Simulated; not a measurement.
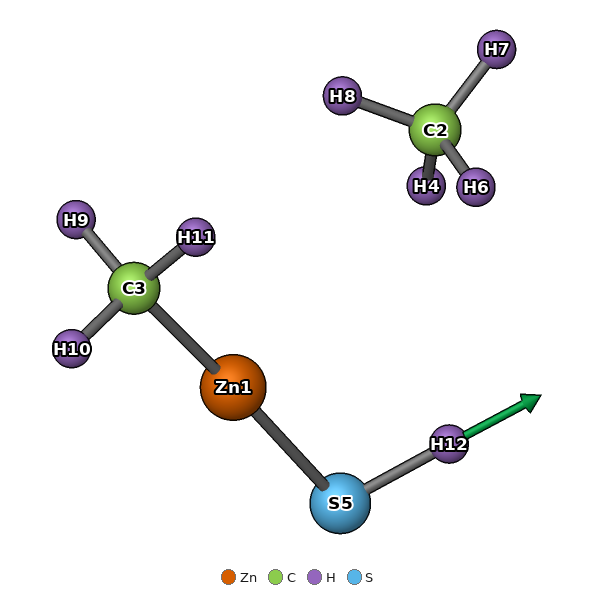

The arrows show one normal mode. Harmonic vibrations computed with RKS PBE0-D4/def2-TZVP at a stationary point of the same level.

### Describe the motion.

Mostly S–H stretching.

### Estimate its harmonic wavenumber.

2706 cm⁻¹; it is mode 23 of 30 counted from the lowest.

Cost: the PBE0-D4/def2-TZVP vibrational analysis behind this (12 atoms in its input) took 1.7 min of wall time on 8 threads of Arm Neoverse V2. The host was shared, and the program was a development build.
